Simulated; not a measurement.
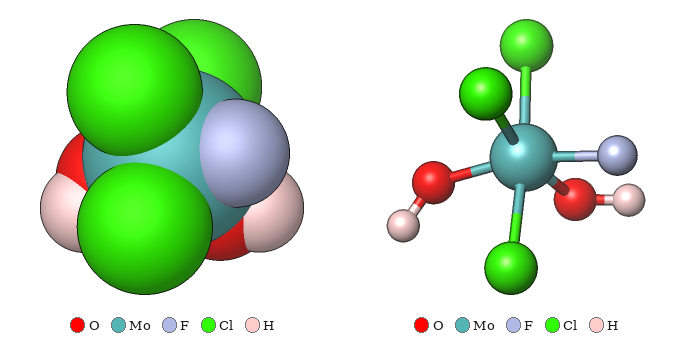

Both panels show the same species.

The species is neutral and a spin singlet. Computed geometry: PBE0-D4/def2-TZVP optimisation. No frequency run is at hand to confirm it as a minimum.

### What is the molecular formula?

Cl₃FH₂MoO₂, 9 atoms: 3 chlorine, 1 fluorine, 2 hydrogen, 1 molybdenum and 2 oxygen.

### What is its SMILES?

[OH][Mo]([OH])([F])([Cl])([Cl])[Cl]

The PBE0-D4/def2-TZVP relaxation behind this (9 atoms in its input) took 54 s of wall time on one NVIDIA H100 GPU, with 2 threads of AMD EPYC 7R13. The host and GPU were shared, and the program was a development build.
